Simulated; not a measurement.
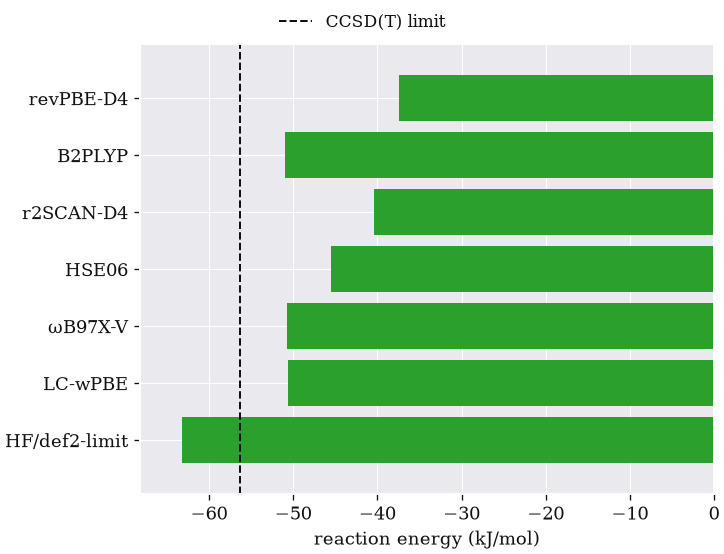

Electronic reaction energy of PH₃SeO₂ (OP(O)[SeH]) + SnH₂Cl₂ ([Cl][SnH2][Cl]) → SnH₂SeCl₂ ([Cl][SnH]([Cl])[SeH]) + PH₃O₂ (OPO) (SMILES in brackets) at several levels (functionals in def2-TZVPP unless a basis is named), isolated molecules at PBE0-D4 triple-zeta geometries, minima by their frequencies, no zero-point or thermal terms. The line is frozen-core CCSD(T) at the basis limit (MP2 extrapolated from triple and quadruple zeta, plus CCSD(T) less MP2 in a smaller set). B2PLYP holds a correlation term that converges slowly with the basis, so part of the distance to the limit is basis error. No dispersion term is added to B2PLYP, HSE06 and LC-wPBE. Core potentials past Kr.

Question: What range do the values span, the line included?

Answer: From −63.2 kJ/mol (HF/def2-limit) to −37.4 kJ/mol (revPBE-D4).

Question: What do zero-point energy and temperature add?

Answer: Zero-point change 5.8 kJ/mol; at 298.15 K and 1 bar the CCSD(T) limit plus thermal terms gives an enthalpy of reaction of −50.3 and a free energy of −51.6 kJ/mol (harmonic PBE0-D4 modes, ideal gas).

Known limits of this run: no scalar relativity up to krypton; outer-core shells are correlated without core-valence functions, which makes the correlated values less sure; spin-orbit coupling is left out, and with Sn it can shift these values.
